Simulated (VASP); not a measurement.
# How number of MPI ranks and plane-wave cutoff change a VASP run on SiC (Moissanite)

A convergence test on SiC (Moissanite): the number of MPI ranks and plane-wave cutoff. The series runs use r2SCAN. The number of MPI ranks tried: 1 ranks; 2 ranks; 4 ranks; 8 ranks. The plane-wave cutoff tried: ENCUT = 240; ENCUT = 300; ENCUT = 360; ENCUT = 400; ENCUT = 460; ENCUT = 520; ENCUT = 640; ENCUT = 800. The start is a cell from a database of measured crystal structures.

Program: VASP 6.6.1. Level of theory: r2SCAN; plane waves and PAW (Si, C). Results are calculated unless marked as measured.

## (1) Set-up

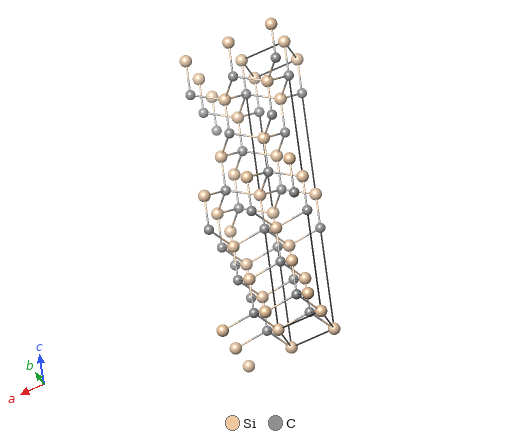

The cell as given, from a free direction (silicon light orange, carbon grey). 2×2×1 cells are drawn. Bonds to atoms that aren't drawn are left out. Some periodic images of atoms are drawn too.

## (2) Number of MPI ranks: 1 ranks

The same run on more MPI ranks shows how well it scales. r2SCAN adds the kinetic-energy density, costs more than a GGA and is run with LASPH.

INCAR

```
SYSTEM = SiC
PREC = Accurate
ENCUT = 520
EDIFF = 1E-06
NELM = 100
ISMEAR = -1
SIGMA = 0.05
LREAL = .FALSE.
ALGO = Normal
METAGGA = R2SCAN
LASPH = .TRUE.
NBANDS = 36
LORBIT = 11
LWAVE = .FALSE.
LCHARG = .FALSE.
ISIF = 2
```

POSCAR

```
SiC
1.0
    3.0810000000      0.0000000000      0.0000000000
   -1.5405000000      2.6682242691      0.0000000000
    0.0000000000      0.0000000000     15.1248000000
Si C
6 6
Direct
    0.0000000000      0.0000000000      0.0000000000
    0.0000000000      0.0000000000      0.5000000000
    0.3333333333      0.6666666667      0.1664000000
    0.6666666667      0.3333333333      0.6664000000
    0.6666666667      0.3333333333      0.3329000000
    0.3333333333      0.6666666667      0.8329000000
    0.3333333333      0.6666666667      0.0412000000
    0.6666666667      0.3333333333      0.5412000000
    0.6666666667      0.3333333333      0.2080000000
    0.3333333333      0.6666666667      0.7080000000
    0.0000000000      0.0000000000      0.3746000000
    0.0000000000      0.0000000000      0.8746000000
```

KPOINTS

```
Automatic mesh
0
Gamma
8 8 2
0 0 0
```

The projector-augmented-wave data sets are Si and C (PBE family, release 64).

The run is started by

```
> mpirun -np 1 vasp_std
```

What it wrote:

```text
[banner, memory and clock lines left out]
running    1 mpi-ranks, on    1 nodes
 distrk:  each k-point on    1 cores,    1 groups
 distr:  one band on    1 cores,    1 groups

 POSCAR found type information on POSCAR SiC
 POSCAR found :  2 types and      12 ions
|                                                                             |
|               ----> ADVICE to this user running VASP <----                  |
|                                                                             |
|     You enforced a specific xc type in the INCAR file but a different       |
|     [... a line on the potential file left out ...]
|     I HOPE YOU KNOW WHAT YOU ARE DOING!                                     |
|                                                                             |

 LDA part: xc-table for (None), standard interpolation
 POSCAR, INCAR and KPOINTS ok, starting setup
 FFT: planning ... GRIDC
 FFT: planning ... GRID_SOFT
 FFT: planning ... GRID
 WAVECAR not read
 entering main loop
       N       E                     dE             d eps       ncg     rms          rms(c)
DAV:   1     0.102534330237E+03    0.10253E+03   -0.22510E+04  1440   0.123E+03
DAV:   2    -0.121728254170E+03   -0.22426E+03   -0.21046E+03  1916   0.221E+02
DAV:   3    -0.133753371814E+03   -0.12025E+02   -0.11935E+02  1888   0.479E+01
DAV:   4    -0.133926851013E+03   -0.17348E+00   -0.17313E+00  1840   0.659E+00
DAV:   5    -0.133930374860E+03   -0.35238E-02   -0.35207E-02  1840   0.896E-01    0.225E+01
DAV:   6    -0.115695138297E+03    0.18235E+02   -0.25475E+01  1780   0.194E+01    0.127E+01
DAV:   7    -0.115901084009E+03   -0.20595E+00   -0.38234E+00  1928   0.765E+00    0.549E+00
DAV:   8    -0.115954260347E+03   -0.53176E-01   -0.11925E-01  1688   0.177E+00    0.110E+00
DAV:   9    -0.115958118561E+03   -0.38582E-02   -0.17281E-02  1776   0.674E-01    0.292E-01
DAV:  10    -0.115958336075E+03   -0.21751E-03   -0.67189E-04  1816   0.119E-01    0.799E-02
DAV:  11    -0.115958396892E+03   -0.60818E-04   -0.12557E-04  1736   0.689E-02    0.158E-02
DAV:  12    -0.115958396909E+03   -0.17148E-07   -0.73274E-06  1840   0.147E-02
   1 F= -.11595840E+03 E0= -.11595840E+03  d E =-.276955E-10
```

Wall time 1.9 min (1 MPI rank of Intel Xeon 6975P-C (Granite Rapids), shared host); peak memory 0.27 GiB.

The logs omit lines about the potential files and the build; timing stands in the text.

OUTCAR, selected parts (step 2):

```text
ion  position               nearest neighbor table
   1  0.000  0.000  0.000-   7 1.88   7 1.88   7 1.88  12 1.90   3 3.08   3 3.08   3 3.08   6 3.09
                             6 3.09   6 3.09
   2  0.000  0.000  0.500-   8 1.88   8 1.88   8 1.88  11 1.90   4 3.08   4 3.08   4 3.08   5 3.09
                             5 3.09   5 3.09
   3  0.333  0.667  0.166-   9 1.89   9 1.89   9 1.89   7 1.89   1 3.08   1 3.08   1 3.08   5 3.08
                             5 3.08   5 3.08
   4  0.667  0.333  0.666-  10 1.89  10 1.89  10 1.89   8 1.89   2 3.08   2 3.08   2 3.08   6 3.08
                             6 3.08   6 3.08
   5  0.667  0.333  0.333-  11 1.89  11 1.89  11 1.89   9 1.89   3 3.08   3 3.08   3 3.08   2 3.09
                             2 3.09   2 3.09
   6  0.333  0.667  0.833-  12 1.89  12 1.89  12 1.89  10 1.89   4 3.08   4 3.08   4 3.08   1 3.09
                             1 3.09   1 3.09
   7  0.333  0.667  0.041-   1 1.88   1 1.88   1 1.88   3 1.89
   8  0.667  0.333  0.541-   2 1.88   2 1.88   2 1.88   4 1.89
   9  0.667  0.333  0.208-   3 1.89   3 1.89   3 1.89   5 1.89
  10  0.333  0.667  0.708-   4 1.89   4 1.89   4 1.89   6 1.89
  11  0.000  0.000  0.375-   5 1.89   5 1.89   5 1.89   2 1.90
  12  0.000  0.000  0.875-   6 1.89   6 1.89   6 1.89   1 1.90

  LATTYP: Found a hexagonal cell.
 ALAT       =     3.0810000000
 C/A-ratio  =     4.9090555015

 Subroutine GETGRP returns: Found 12 space group operations
 (whereof  6 operations were pure point group operations)

The static configuration has the point symmetry C_3v.
 The point group associated with its full space group is C_6v.

 Found     20 irreducible k-points:

   k-points           NKPTS =     20   k-points in BZ     NKDIM =     20   number of bands    NBANDS=     36

   dimension x,y,z NGX =    24 NGY =   24 NGZ =  112
   dimension x,y,z NGXF=    48 NGYF=   48 NGZF=  224

   ENCUT  =  520.0 eV  38.22 Ry    6.18 a.u.   5.73  5.73 28.12*2*pi/ulx,y,z

   NELECT =      48.0000    total number of electrons

 k-points in reciprocal lattice and weights: Automatic mesh
   0.00000000  0.00000000  0.00000000       0.008
   0.12500000  0.00000000  0.00000000       0.047
   0.25000000  0.00000000  0.00000000       0.047
   0.37500000 -0.00000000  0.00000000       0.047
   0.50000000  0.00000000  0.00000000       0.023
   0.12500000  0.12500000  0.00000000       0.047
   0.25000000  0.12500000  0.00000000       0.094
   0.37500000  0.12500000  0.00000000       0.094
   0.25000000  0.25000000  0.00000000       0.047
[...]
0.25000000  0.25000000  0.50000000       0.047
   0.37500000  0.25000000  0.50000000       0.047

 average (electrostatic) potential at core
       1 -83.3889       2 -83.3889       3 -83.3590       4 -83.3590       5 -83.3072
       6 -83.3072       7 -46.7704       8 -46.7704       9 -46.7072      10 -46.7072
      11 -46.6495      12 -46.6495

 E-fermi :   9.0971

 k-point     1 :       0.0000    0.0000    0.0000
  band No.  band energies     occupation
    ...
     20       7.7142      2.00000
     21       7.7142      2.00000
     22       7.9817      2.00000
     23       8.0160      2.00000
     24       8.0160      2.00000
     25      13.7486      0.00000
     26      13.9264      0.00000
     27      14.3262      0.00000
     28      14.8434      0.00000
     29      14.8953      0.00000
    ...

 k-point     2 :       0.1250    0.0000    0.0000
  band No.  band energies     occupation
    ...
     20       7.0835      2.00000
     21       7.3646      2.00000
     22       7.4606      2.00000
     23       7.8034      2.00000
     24       7.8839      2.00000
     25      13.7838      0.00000
     26      14.1325      0.00000
     27      14.2021      0.00000
     28      14.8538      0.00000
     29      15.0979      0.00000
    ...

 k-point     3 :       0.2500    0.0000    0.0000
  band No.  band energies     occupation
    ...
     20       6.2978      2.00000
     21       6.7903      2.00000
     22       6.8720      2.00000
     23       7.2887      2.00000
     24       7.4540      2.00000
     25      12.1429      0.00000
     26      12.3777      0.00000
     27      12.8893      0.00000
     28      13.5449      0.00000
     29      14.3221      0.00000
    ...

  Total       -0.5537727     -0.5537727     -0.7709318      0.0000000      0.0000000      0.0000000
  in kB       -7.1357304     -7.1357304     -9.9339702      0.0000000      0.0000000      0.0000000
  external PRESSURE =      -8.0684770 kB  Pullay stress =       0.0000000 kB

  energy-cutoff  :      520.00
  volume of cell :      124.34
      direct lattice vectors                 reciprocal lattice vectors
     3.081000000  0.000000000  0.000000000     0.324569945  0.187390545  0.000000000
    -1.540500000  2.668224269  0.000000000     0.000000000  0.374781090  0.000000000
     0.000000000  0.000000000 15.124800000     0.000000000  0.000000000  0.066116577

 POSITION                                       TOTAL-FORCE (eV/Angst)
 -----------------------------------------------------------------------------------
      0.00000      0.00000      0.00000         0.000000     -0.000000     -0.170556
      0.00000      0.00000      7.56240        -0.000000      0.000000     -0.170556
     -0.00000      1.77882      2.51677         0.000000      0.000000      0.002516
      1.54050      0.88941     10.07917        -0.000000     -0.000000      0.002516
      1.54050      0.88941      5.03505         0.000000     -0.000000      0.105804
     -0.00000      1.77882     12.59745        -0.000000      0.000000      0.105804
     -0.00000      1.77882      0.62314         0.000000     -0.000000      0.189267
      1.54050      0.88941      8.18554        -0.000000      0.000000      0.189267
      1.54050      0.88941      3.14596         0.000000      0.000000     -0.046121
     -0.00000      1.77882     10.70836         0.000000      0.000000     -0.046121
      0.00000      0.00000      5.66575         0.000000      0.000000     -0.080910
      0.00000      0.00000     13.22815         0.000000     -0.000000     -0.080910
 -----------------------------------------------------------------------------------
    total drift:                                0.000000      0.000000      0.000206

  FREE ENERGIE OF THE ION-ELECTRON SYSTEM (eV)
  ---------------------------------------------------
  free  energy   TOTEN  =      -115.9583969095 eV

  energy  without entropy=     -115.9583969094  energy(sigma->0) =     -115.95839691

 total charge
# of ion       s       p       d       tot
------------------------------------------
    1        0.702   0.980   0.000   1.681
    2        0.702   0.980   0.000   1.681
    3        0.702   0.978   0.000   1.680
    4        0.702   0.978   0.000   1.680
    5        0.702   0.975   0.000   1.677
    6        0.702   0.975   0.000   1.677
    7        0.850   1.714   0.000   2.564
    8        0.850   1.714   0.000   2.564
    9        0.850   1.713   0.000   2.563
   10        0.850   1.713   0.000   2.563
   11        0.850   1.712   0.000   2.562
   12        0.850   1.712   0.000   2.562
--------------------------------------------------
tot          9.313  16.142   0.000  25.454

[... 3 further parts left out ...]
```

The gap is read on the k-mesh alone, so it is an upper bound where the band edges lie off the mesh. The PAW data sets were made with PBE, which is usual practice but a small mismatch for other functionals.

Numbers from this step:

| Property | Result |
| --- | --- |
| electronic steps | 12 |
| electrons | 48 |
| bands | 36 |
| irreducible k points | 20 |
| symmetry operations | 12 |
| free energy (TOTEN) | -115.9584 eV |
| Fermi energy | 9.097 eV |
| pressure | -0.8068 GPa |
| metallic | no |
| valence top at k | 0, 0, 0 |
| conduction bottom at k | 0.5, 0, 0 |
| least direct gap at k | 0.5, 0, 0 |
| gap on the k-mesh | 2.387 eV |
| least direct gap on the k-mesh | 3.548 eV |

The series starts at -9.6632 eV an atom and -0.81 GPa, after 12 cycles in 1.9 min.

## (3) Number of MPI ranks: 2 ranks

INCAR: that of step 2 with these lines changed.

```diff
@@ -15,2 +15,3 @@
 LCHARG = .FALSE.
+KPAR = 2
 ISIF = 2
```

POSCAR is that of step 2.

KPOINTS is that of step 2.

The run is started by

```
> mpirun -np 2 vasp_std
```

What it wrote:

```text
[banner, memory and clock lines left out]
running    2 mpi-ranks, on    1 nodes
[...]
[... a notice as in an earlier step ...]

 LDA part: xc-table for (None), standard interpolation
 POSCAR, INCAR and KPOINTS ok, starting setup
[...]
entering main loop
       N       E                     dE             d eps       ncg     rms          rms(c)
[... 11 cycles as in an earlier step ...]
DAV:  12    -0.115958396909E+03   -0.17000E-07   -0.73274E-06  1840   0.147E-02
   1 F= -.11595840E+03 E0= -.11595840E+03  d E =-.276955E-10
```

It took 55 s on 2 MPI ranks; peak memory 0.51 GiB; 1.8 min of CPU time.

Parts of OUTCAR (step 3):

```text
  Total       -0.5537727     -0.5537727     -0.7709318      0.0000000      0.0000000      0.0000000
  in kB       -7.1357304     -7.1357304     -9.9339703      0.0000000      0.0000000      0.0000000
  external PRESSURE =      -8.0684771 kB  Pullay stress =       0.0000000 kB

 POSITION                                       TOTAL-FORCE (eV/Angst)
 -----------------------------------------------------------------------------------
      0.00000      0.00000      0.00000         0.000000      0.000000     -0.170556
      0.00000      0.00000      7.56240        -0.000000      0.000000     -0.170556
     -0.00000      1.77882      2.51677        -0.000000      0.000000      0.002516
      1.54050      0.88941     10.07917         0.000000      0.000000      0.002516
      1.54050      0.88941      5.03505        -0.000000      0.000000      0.105804
     -0.00000      1.77882     12.59745         0.000000     -0.000000      0.105804
     -0.00000      1.77882      0.62314         0.000000      0.000000      0.189267
      1.54050      0.88941      8.18554        -0.000000      0.000000      0.189267
      1.54050      0.88941      3.14596         0.000000      0.000000     -0.046121
     -0.00000      1.77882     10.70836         0.000000      0.000000     -0.046121
      0.00000      0.00000      5.66575         0.000000      0.000000     -0.080910
      0.00000      0.00000     13.22815        -0.000000      0.000000     -0.080910
 -----------------------------------------------------------------------------------
    total drift:                                0.000000      0.000000      0.000206

  FREE ENERGIE OF THE ION-ELECTRON SYSTEM (eV)
  ---------------------------------------------------
  free  energy   TOTEN  =      -115.9583969094 eV

[... 3 parts as in an earlier step ...]

[... 1 further part left out ...]
[key lines of the parts left out:]
E-fermi :   9.0971
```

Against the first of the series the energy stays within 0.01 meV an atom and the pressure within 0.01 GPa, after 12 cycles in 55 s.

## (4) Number of MPI ranks: 4 ranks

INCAR: that of step 3 with these lines changed.

```diff
@@ -15,3 +15,3 @@
 LCHARG = .FALSE.
-KPAR = 2
+KPAR = 4
 ISIF = 2
```

POSCAR is that of step 3.

KPOINTS is that of step 3.

The run is started by

```
> mpirun -np 4 vasp_std
```

What it wrote:

```text
[banner, memory and clock lines left out]
running    4 mpi-ranks, on    1 nodes
[...]
[... a notice as in an earlier step ...]

 LDA part: xc-table for (None), standard interpolation
 POSCAR, INCAR and KPOINTS ok, starting setup
[...]
entering main loop
       N       E                     dE             d eps       ncg     rms          rms(c)
[... 11 cycles as in an earlier step ...]
DAV:  12    -0.115958396909E+03   -0.17042E-07   -0.73274E-06  1840   0.147E-02
   1 F= -.11595840E+03 E0= -.11595840E+03  d E =-.276955E-10
```

The job ended after 31 s (4 MPI ranks; peak memory 1.1 GiB).

OUTCAR, selected parts (step 4):

```text
  Total       -0.5537727     -0.5537727     -0.7709318      0.0000000     -0.0000000      0.0000000
  in kB       -7.1357304     -7.1357304     -9.9339703      0.0000000     -0.0000000      0.0000000
  external PRESSURE =      -8.0684770 kB  Pullay stress =       0.0000000 kB

 POSITION                                       TOTAL-FORCE (eV/Angst)
 -----------------------------------------------------------------------------------
      0.00000      0.00000      0.00000         0.000000     -0.000000     -0.170556
      0.00000      0.00000      7.56240         0.000000      0.000000     -0.170556
     -0.00000      1.77882      2.51677         0.000000     -0.000000      0.002516
      1.54050      0.88941     10.07917        -0.000000      0.000000      0.002516
      1.54050      0.88941      5.03505         0.000000     -0.000000      0.105804
     -0.00000      1.77882     12.59745        -0.000000      0.000000      0.105804
     -0.00000      1.77882      0.62314         0.000000     -0.000000      0.189267
      1.54050      0.88941      8.18554        -0.000000      0.000000      0.189267
      1.54050      0.88941      3.14596        -0.000000      0.000000     -0.046121
     -0.00000      1.77882     10.70836         0.000000      0.000000     -0.046121
      0.00000      0.00000      5.66575         0.000000      0.000000     -0.080910
      0.00000      0.00000     13.22815        -0.000000      0.000000     -0.080910
 -----------------------------------------------------------------------------------
    total drift:                                0.000000      0.000000      0.000206

[... 4 parts as in an earlier step ...]

[... 1 further part left out ...]
[key lines of the parts left out:]
E-fermi :   9.0971
```

Against the first of the series the energy stays within 0.01 meV an atom and the pressure within 0.01 GPa, after 12 cycles in 31 s.

[end of part 1 of 3]

[Lines on the potential files, build, host, timing and source positions are cut from VASP's logs without a mark.]

[Logs are printed without paths, hosts, clocks, repeated set-up lines and the standing remarks that a program may print on its own settings, such as how far it seeks lower states.]

[Hosts, paths, dates, database ids (printed as entryN), source tags and the programs' standing remarks are cut or masked in the printed files.]

[A measured line is paired with the nearest computed mode of its activity, which favours agreement.]

[In band tables of VASP the shares of atoms and orbitals are scaled to a sum of 1 inside the atoms' spheres.]
